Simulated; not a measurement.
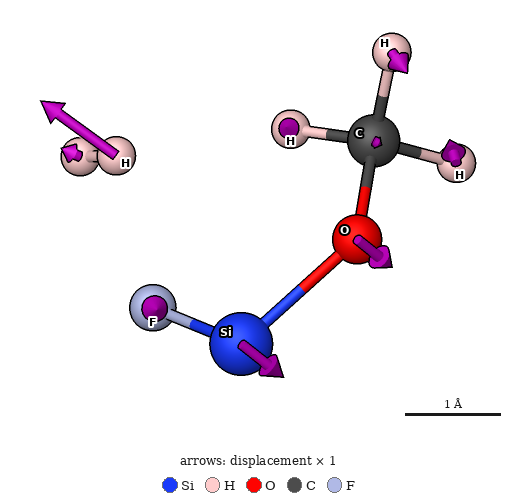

This is a relaxation of CH5FOSi. The starting structure is drawn; purple arrows show the displacements, at their true length. The two geometries are superimposed by the best rigid fit.

Style: ball-and-stick. Shown at a tilt.

The run was meant to prepare an end point of a later path (reaction) calculation, from a guessed geometry; whether the relaxed structure still is that end point isn't judged here.

These are results of RKS PBE0/6-31G* in the program, not measurements.

The input:
```yaml
crystal:
  periodic: [false, false, false]
  atoms:
    - { symbol: Si, position_ang: [0.153571, -0.42196, -1.230341] }
    - { symbol: H, position_ang: [0.564748, 0.177885, 1.336558] }
    - { symbol: H, position_ang: [0.974179, 0.678929, 1.050127] }
    - { symbol: O, position_ang: [-0.708287, 0.972097, -1.40809] }
    - { symbol: C, position_ang: [-1.950939, 1.336384, -0.835217] }
    - { symbol: H, position_ang: [-2.295105, 0.612106, -0.09192] }
    - { symbol: H, position_ang: [-1.843399, 2.316106, -0.3669] }
    - { symbol: H, position_ang: [-2.695554, 1.407191, -1.632766] }
    - { symbol: F, position_ang: [-0.826814, -1.297838, -0.262851] }
basis:
  gaussian: { orbitals: "6-31G*" }
hamiltonian:
  xc: pbe0
relax:
  f_tol: 0.03
  max_steps: 50
```

Command:
```bash
dft run input.yaml --threads 1 --pin off --max-ram 2048MiB --backend cpu --events-out ev --progress --plain --runs-dir out
```

### Describe the change and its energy.

The largest move after the best rigid fit is that of H3, 1.00 Å. By element the largest moves are H 1.00 Å, Si 0.64 Å, O 0.63 Å, F 0.42 Å, C 0.11 Å. Among the contacts that change: H2–H3 0.708 → 0.745 Å. The energy falls by 0.130 eV in 16 accepted moves (18 points after the start). The largest force component goes from 1.1 to 0.025 eV/Å. The line search rejected the trial steps at points 13, 17 of the run, counted from 0. The forces were under the threshold at step 12 (counted from 0), but the run went on from there. Cost: 63 s on 1 thread of Arm Neoverse V1 (shared host), peak memory 0.17 GiB.

Limits of the set-up: the start holds two separate molecules, 2.6 Å apart at their closest, whose relative position is a soft coordinate and is computed without a dispersion correction.
